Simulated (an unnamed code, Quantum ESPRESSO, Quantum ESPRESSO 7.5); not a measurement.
**Evanescent states of PbS, rock salt type, lattice constant set to 5.909 Å**

Aim: how fast states decay in the gap of PbS, rock salt type, lattice constant set to 5.909 Å.

Program: Quantum ESPRESSO 7.5. Level of theory: plane-wave DFT, LDA, GBRV ultrasoft pseudopotentials (cross-check by the unnamed code with PAW datasets). Results are calculated unless marked as measured.

### 1. The structure

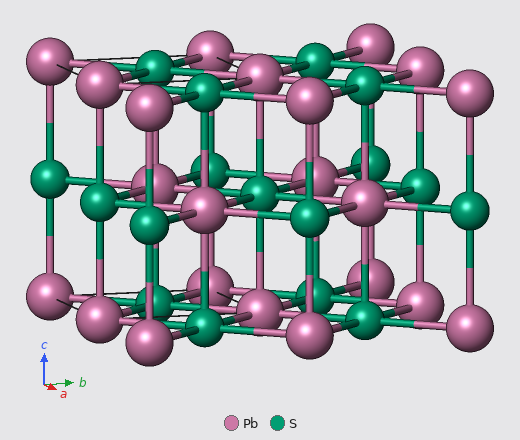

The starting structure, seen from the side, with the c axis up (lead pink, sulfur teal). 2×2×1 cells are drawn. Some periodic images of atoms are drawn too.

### 2. Ground state

pwcond needs a cell whose third axis lies along the current and stands perpendicular to the other two.

scf.in

```
&control
  prefix = 'scf'
  outdir = './out'
  pseudo_dir = './pseudo'
  calculation = 'scf'
  tprnfor = .true.
/
&system
  ibrav = 0
  nat = 4
  ntyp = 2
  ecutwfc = 40
  ecutrho = 200
  occupations = 'fixed'
  nbnd = 24
/
&electrons
  conv_thr = 1e-09
  mixing_beta = 0.6
  electron_maxstep = 120
/
ATOMIC_SPECIES
  Pb  207.2000  pb_lda_v1.uspp.F.UPF
  S   32.0600  s_lda_v1.4.uspp.F.UPF
CELL_PARAMETERS angstrom
  4.17829397003131 0.00000000000000 0.00000000000000
  0.00000000000000 4.17829397003131 0.00000000000000
  0.00000000000000 0.00000000000000 5.90900000000000
ATOMIC_POSITIONS crystal
  Pb  0.000000000000 0.000000000000 0.000000000000
  S   0.500000000000 0.500000000000 0.000000000000
  Pb  0.500000000000 0.500000000000 0.500000000000
  S   0.000000000000 0.000000000000 0.500000000000
K_POINTS automatic
  6 6 6 0 0 0
```

The run is started by

```console
$ OMP_NUM_THREADS=1 mpirun -n 2 pw.x -nk 2 -in scf.in > scf.out
```

The log of the run:

```text
Program PWSCF v.7.5 starts
[citation notice left out]

     Parallel version (MPI & OpenMP), running on       2 processor cores
     Number of MPI processes:                 2
     Threads/MPI process:                     1

     MPI processes distributed on     1 nodes
[...]
Current dimensions of program PWSCF are:
     Max number of different atomic species (ntypx) = 10
     Max number of k-points (npk) =  40000
     Max angular momentum in pseudopotentials (lmaxx) =  4
     Found identity + ( -0.5000 -0.5000 -0.5000) symmetry
     This is a supercell, fractional translations are disabled
     Message from routine setup:
     using ibrav=0 with symmetry is DISCOURAGED, use correct ibrav instead

     K-points division:     npool     =       2
     Subspace diagonalization in iterative solution of the eigenvalue problem:
     a serial algorithm will be used

     G-vector sticks info
     --------------------
     sticks:   dense  smooth     PW     G-vecs:    dense   smooth      PW
     Sum         989     793    241                33199    23789    3953

     Using Slab Decomposition

     bravais-lattice index     =            0
     lattice parameter (alat)  =       7.8958  a.u.
     unit-cell volume          =     696.1592 (a.u.)^3
     number of atoms/cell      =            4
     number of atomic types    =            2
     number of electrons       =        40.00
     number of Kohn-Sham states=           24
     kinetic-energy cutoff     =      40.0000  Ry
     charge density cutoff     =     200.0000  Ry
     scf convergence threshold =      1.0E-09
     mixing beta               =       0.6000
     number of iterations used =            8  plain     mixing
     Exchange-correlation=  SLA  PZ   NOGX NOGC
                           (   1   1   0   0   0   0   0)

     celldm(1)=   7.895831  celldm(2)=   0.000000  celldm(3)=   0.000000
     celldm(4)=   0.000000  celldm(5)=   0.000000  celldm(6)=   0.000000

     crystal axes: (cart. coord. in units of alat)
               a(1) = (   1.000000   0.000000   0.000000 )
               a(2) = (   0.000000   1.000000   0.000000 )
               a(3) = (   0.000000   0.000000   1.414214 )

     reciprocal axes: (cart. coord. in units 2 pi/alat)
               b(1) = (  1.000000  0.000000  0.000000 )
               b(2) = (  0.000000  1.000000  0.000000 )
               b(3) = (  0.000000  0.000000  0.707107 )

     PseudoPot. # 1 for Pb read from file:
     ./pseudo/pb_lda_v1.uspp.F.UPF
     Pseudo is Ultrasoft + core correction, Zval = 14.0
     Generated by new atomic code, or converted to UPF format
     Using radial grid of  899 points,  6 beta functions with:
                l(1) =   0
                l(2) =   0
                l(3) =   1
                l(4) =   1
                l(5) =   2
                l(6) =   2
     Q(r) pseudized with  6 coefficients,  rinner =    1.000   1.000   1.000
                                                       1.000   1.000

     PseudoPot. # 2 for S  read from file:
     ./pseudo/s_lda_v1.4.uspp.F.UPF
     Pseudo is Ultrasoft + core correction, Zval =  6.0
     Generated by new atomic code, or converted to UPF format
     Using radial grid of  907 points,  6 beta functions with:
                l(1) =   0
                l(2) =   0
                l(3) =   1
                l(4) =   1
                l(5) =   2
                l(6) =   2
     Q(r) pseudized with  8 coefficients,  rinner =    1.300   1.300   1.300
                                                       1.300   1.300

     atomic species   valence    mass     pseudopotential
     Pb               14.00   207.20000     Pb( 1.00)
     S                 6.00    32.06000     S ( 1.00)

     16 Sym. Ops., with inversion, found

   Cartesian axes

     site n.     atom                  positions (alat units)
         1        Pb     tau(   1) = (   0.0000000   0.0000000   0.0000000  )
         2        S      tau(   2) = (   0.5000000   0.5000000   0.0000000  )
         3        Pb     tau(   3) = (   0.5000000   0.5000000   0.7071068  )
         4        S      tau(   4) = (   0.0000000   0.0000000   0.7071068  )

     number of k points=    40
                       cart. coord. in units 2pi/alat
        k(    1) = (   0.0000000   0.0000000   0.0000000), wk =   0.0092593
        k(    2) = (   0.0000000   0.0000000   0.1178511), wk =   0.0185185
        k(    3) = (   0.0000000   0.0000000   0.2357023), wk =   0.0185185
        k(    4) = (   0.0000000   0.0000000  -0.3535534), wk =   0.0092593
        k(    5) = (   0.0000000   0.1666667   0.0000000), wk =   0.0370370
        k(    6) = (   0.0000000   0.1666667   0.1178511), wk =   0.0740741
        k(    7) = (   0.0000000   0.1666667   0.2357023), wk =   0.0740741
        k(    8) = (   0.0000000   0.1666667  -0.3535534), wk =   0.0370370
        k(    9) = (   0.0000000   0.3333333   0.0000000), wk =   0.0370370
        k(   10) = (   0.0000000   0.3333333   0.1178511), wk =   0.0740741
[...]
k(   40) = (  -0.5000000  -0.5000000  -0.3535534), wk =   0.0092593

     Dense  grid:    33199 G-vectors     FFT dimensions: (  36,  36,  54)

     Smooth grid:    23789 G-vectors     FFT dimensions: (  32,  32,  45)

     Estimated max dynamical RAM per process >      96.35 MB

     Estimated total dynamical RAM >     184.59 MB

     Check: negative core charge=   -0.000008

     Initial potential from superposition of free atoms

     starting charge      39.9963, renormalised to      40.0000

     negative rho (up, down):  2.827E-02 0.000E+00
     Starting wfcs are   26 randomized atomic wfcs

     total cpu time spent up to now is        1.5 secs

     per-process dynamical memory:    51.1 Mb

     Self-consistent Calculation

     iteration #  1     ecut=    40.00 Ry     beta= 0.60
     Davidson diagonalization with overlap
     ethr =  1.00E-02,  avg # of iterations =  2.4

     Threshold (ethr) on eigenvalues was too large:
     Diagonalizing with lowered threshold

     Davidson diagonalization with overlap
     ethr =  5.76E-04,  avg # of iterations =  1.7

     negative rho (up, down):  2.681E-02 0.000E+00

     total cpu time spent up to now is        3.5 secs

     total energy              =    -376.30795978 Ry
     estimated scf accuracy    <       0.22363156 Ry

     iteration #  2     ecut=    40.00 Ry     beta= 0.60
[...]
negative rho (up, down):  2.733E-02 0.000E+00

[...]
total energy              =    -376.37579967 Ry
     estimated scf accuracy    <       0.10172539 Ry

     iteration #  3     ecut=    40.00 Ry     beta= 0.60
[...]
negative rho (up, down):  2.729E-02 0.000E+00

[...]
total energy              =    -376.39453022 Ry
     estimated scf accuracy    <       0.00132178 Ry

     iteration #  4     ecut=    40.00 Ry     beta= 0.60
[...]
negative rho (up, down):  2.726E-02 0.000E+00

[...]
total energy              =    -376.39524652 Ry
     estimated scf accuracy    <       0.00142018 Ry

     iteration #  5     ecut=    40.00 Ry     beta= 0.60
[...]
negative rho (up, down):  2.727E-02 0.000E+00

[...]
total energy              =    -376.39548964 Ry
     estimated scf accuracy    <       0.00002033 Ry

     iteration #  6     ecut=    40.00 Ry     beta= 0.60
[...]
c_bands:  3 eigenvalues not converged
     c_bands:  1 eigenvalues not converged
     c_bands:  2 eigenvalues not converged
     c_bands:  1 eigenvalues not converged
     c_bands:  2 eigenvalues not converged
     c_bands:  1 eigenvalues not converged
     c_bands:  1 eigenvalues not converged
[...]
negative rho (up, down):  2.729E-02 0.000E+00

[...]
total energy              =    -376.39557562 Ry
     estimated scf accuracy    <       0.00000608 Ry

     iteration #  7     ecut=    40.00 Ry     beta= 0.60
[...]
negative rho (up, down):  2.751E-02 0.000E+00

[...]
total energy              =    -376.39557319 Ry
     estimated scf accuracy    <       0.00000454 Ry

     iteration #  8     ecut=    40.00 Ry     beta= 0.60
[...]
negative rho (up, down):  2.752E-02 0.000E+00

[...]
total energy              =    -376.39557319 Ry
     estimated scf accuracy    <       0.00000073 Ry

     iteration #  9     ecut=    40.00 Ry     beta= 0.60
[...]
negative rho (up, down):  2.752E-02 0.000E+00

[...]
total energy              =    -376.39557395 Ry
     estimated scf accuracy    <       0.00000002 Ry

     iteration # 10     ecut=    40.00 Ry     beta= 0.60
[...]
c_bands:  1 eigenvalues not converged
     c_bands:  1 eigenvalues not converged
     c_bands:  2 eigenvalues not converged
     c_bands:  1 eigenvalues not converged
     c_bands:  2 eigenvalues not converged
     c_bands:  1 eigenvalues not converged
     c_bands:  2 eigenvalues not converged
     c_bands:  1 eigenvalues not converged
     c_bands:  1 eigenvalues not converged
     c_bands:  2 eigenvalues not converged
[...]
negative rho (up, down):  2.751E-02 0.000E+00

[...]
total energy              =    -376.39557401 Ry
     estimated scf accuracy    <          7.9E-09 Ry

     iteration # 11     ecut=    40.00 Ry     beta= 0.60
[...]
negative rho (up, down):  2.751E-02 0.000E+00

[...]
total energy              =    -376.39557401 Ry
     estimated scf accuracy    <          1.5E-09 Ry

     iteration # 12     ecut=    40.00 Ry     beta= 0.60
[...]
negative rho (up, down):  2.751E-02 0.000E+00

[...]
total energy              =    -376.39557401 Ry
     estimated scf accuracy    <          1.9E-09 Ry

     iteration # 13     ecut=    40.00 Ry     beta= 0.60
[...]
negative rho (up, down):  2.751E-02 0.000E+00

[...]
End of self-consistent calculation

          k = 0.0000 0.0000 0.0000 (  2983 PWs)   bands (ev):

    -8.4043  -8.2742  -8.2465  -8.2465  -8.2462  -8.2365  -8.2363  -8.2085
    -8.1806  -8.1806  -5.1871  -3.4083   1.1388   2.3781   3.1521   4.9692
     4.9692   6.2879   6.2879   6.2882  12.1848  13.5909  13.5910  13.5910

          k = 0.0000 0.0000 0.1179 (  2947 PWs)   bands (ev):

    -8.3885  -8.2723  -8.2481  -8.2423  -8.2423  -8.2421  -8.2344  -8.2104
    -8.1853  -8.1853  -5.1036  -3.5753   0.9999   2.1109   3.7678   5.0501
     5.0501   6.1927   6.1927   6.7136  12.2833  12.3294  13.3747  13.3747

          k = 0.0000 0.0000 0.2357 (  2942 PWs)   bands (ev):

    -8.3482  -8.2672  -8.2622  -8.2532  -8.2307  -8.2307  -8.2293  -8.2155
    -8.1978  -8.1978  -4.8550  -3.9864   0.9411   1.5932   5.1397   5.2765
     5.2765   5.9367   5.9367   7.3919  10.6873  12.1686  12.5788  13.2033

          k = 0.0000 0.0000-0.3536 (  2982 PWs)   bands (ev):

    -8.3002  -8.3002  -8.2602  -8.2602  -8.2224  -8.2224  -8.2145  -8.2145
    -8.2145  -8.2145  -4.4601  -4.4601   1.1550   1.1550   5.5990   5.5990
     5.5990   5.5990   6.7107   6.7108  10.8191  10.8191  13.3069  13.3069

          k = 0.0000 0.1667 0.0000 (  2948 PWs)   bands (ev):

    -8.3832  -8.2628  -8.2464  -8.2443  -8.2424  -8.2417  -8.2314  -8.2185
    -8.1897  -8.1846  -5.0223  -3.3955   0.6914   1.8562   3.3473   5.2061
     5.4533   6.0907   6.4514   6.7919  12.0501  12.1672  12.4859  13.2625

          k = 0.0000 0.1667 0.1179 (  2969 PWs)   bands (ev):

    -8.3687  -8.2613  -8.2475  -8.2474  -8.2453  -8.2314  -8.2314  -8.2220
    -8.1935  -8.1867  -4.9433  -3.5392   0.5745   1.6108   3.8962   5.2847
     5.5577   6.3657   6.3659   6.8374  11.7742  12.0871  12.3871  12.3872

[...]
highest occupied, lowest unoccupied level (ev):     8.4835    8.6772

!    total energy              =    -376.39557401 Ry
     estimated scf accuracy    <          3.9E-10 Ry

     The total energy is the sum of the following terms:
     one-electron contribution =     -72.53574031 Ry
     hartree contribution      =      62.46001227 Ry
     xc contribution           =    -143.01348835 Ry
     ewald contribution        =    -223.30635763 Ry

     convergence has been achieved in  13 iterations

     negative rho (up, down):  2.751E-02 0.000E+00

     Forces acting on atoms (cartesian axes, Ry/au):

     atom    1 type  1   force =     0.00000000    0.00000000    0.00000000
     atom    2 type  2   force =     0.00000000    0.00000000    0.00000000
     atom    3 type  1   force =     0.00000000    0.00000000    0.00000000
     atom    4 type  2   force =     0.00000000    0.00000000    0.00000000

     Total force =     0.000000     Total SCF correction =     0.000000

[...]
=------------------------------------------------------------------------------=
   JOB DONE.
=------------------------------------------------------------------------------=
```

Run time: 23 s. Hardware: 2 MPI ranks of AMD EPYC 9R45, shared host; peak memory 0.27 GiB; 46 s of CPU time.

Read from the output:

| Item | Value |
| --- | --- |
| free energy | -5121.1227 eV |
| valence top, on the run's zero | 8.483 eV |
| conduction bottom, on the run's zero | 8.677 eV |
| gap by band count | 0.1938 eV |

The program's own clock; routines nest. Time by routine:

```tsv
routine	wall time (s)	calls
PWSCF	22.77	1
electrons	21.06	1
c_bands	17.09	14
cegterg	14.81	281
h_psi	10.29	2031
fftw	8.37	52118
vloc_psi	8.05	2031
sum_band	2.86	14
calbec	1.47	2391
init_run	1.37	1
h_psi:calbec	1.14	2031
newd	1.13	14
add_vuspsi	1	2031
s_psi	0.93	2031
```

The run needed 13 iterations to bring the estimated error under 1e-09 Ry.

(Continued in part 2 of 3.)

[Logs are printed without paths, hosts, clocks, repeated set-up lines and the standing remarks that a program may print on its own settings, such as how far it seeks lower states.]

[Hosts, paths, dates, database ids (printed as entryN), source tags and the programs' standing remarks are cut or masked in the printed files.]

[Maps of the electrostatic potential energy from the unnamed code leave out the sawtooth potential of an applied field or a dipole correction, so their vacuum need not be flat; planar profiles and work functions include it.]
